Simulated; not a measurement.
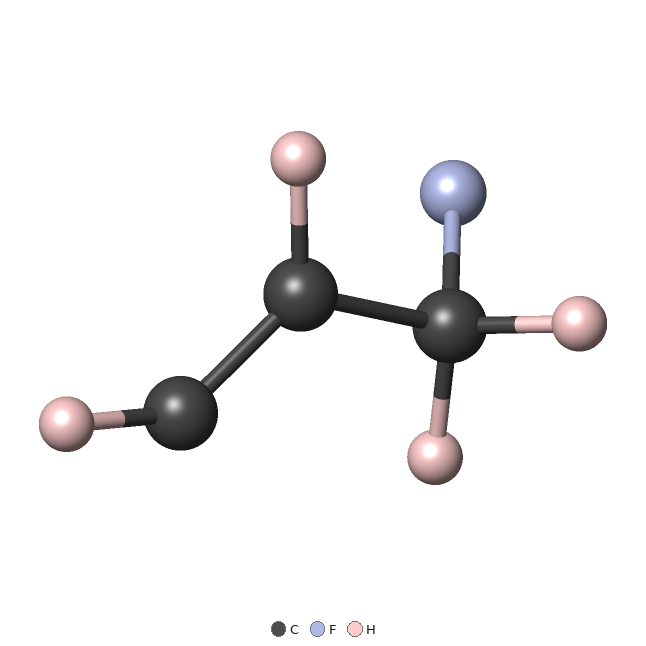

The picture comes from a calculation with the program.

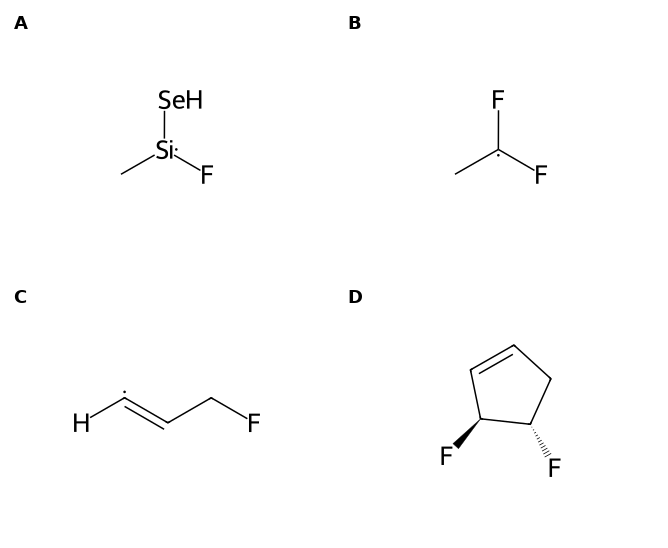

The first picture shows one of the molecules drawn in the second. Which?

C, `[H]/[C]=C/CF`.

Run times: 4 timed runs behind this took 14 to 44 s of wall time each, on 2 to 4 threads of AMD EPYC 7R13 or Arm Neoverse V2, plus one NVIDIA H100 GPU for one of the runs. Shared hosts and GPUs; development build.
